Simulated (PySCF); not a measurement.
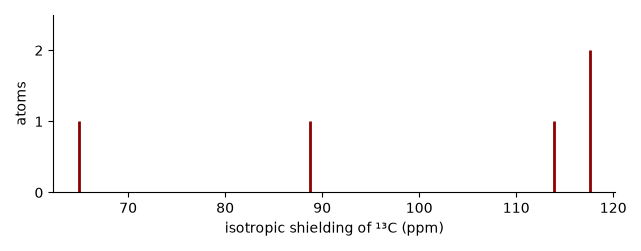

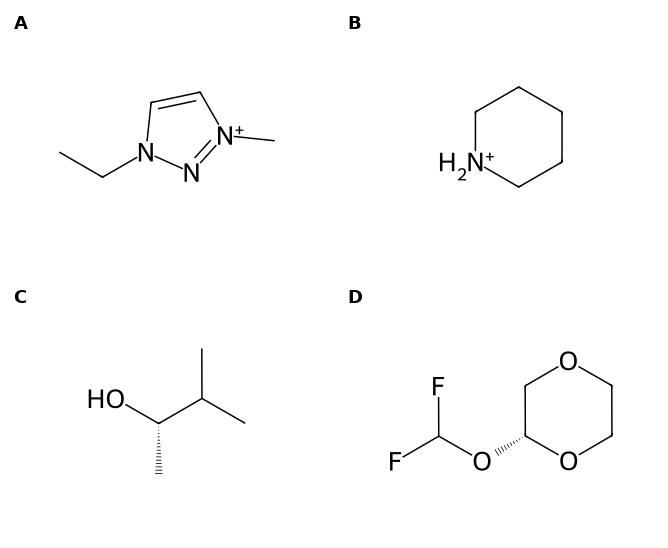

The sticks are computed shieldings of one of the molecules, for one fixed geometry (GFN2-xTB) with near-equal lines merged to their mean. Low shielding means a high chemical shift. Method: GIAO PBE0/pcSseg-1 NMR shielding, non-relativistic, gas phase (PySCF 2.14.0).

**Which molecule gives this pattern?**

D, `FC(F)O[C@@H]1COCCO1`. Its 5 C atoms give lines at 64.9, 88.8, 113.9, 117.6 (2 atoms) ppm.

Run times: 4 timed runs behind this (PBE0/pcSseg-1 NMR shielding; inputs of 18 atoms) took 18 to 33 s of wall time each, on one thread (processor not recorded).
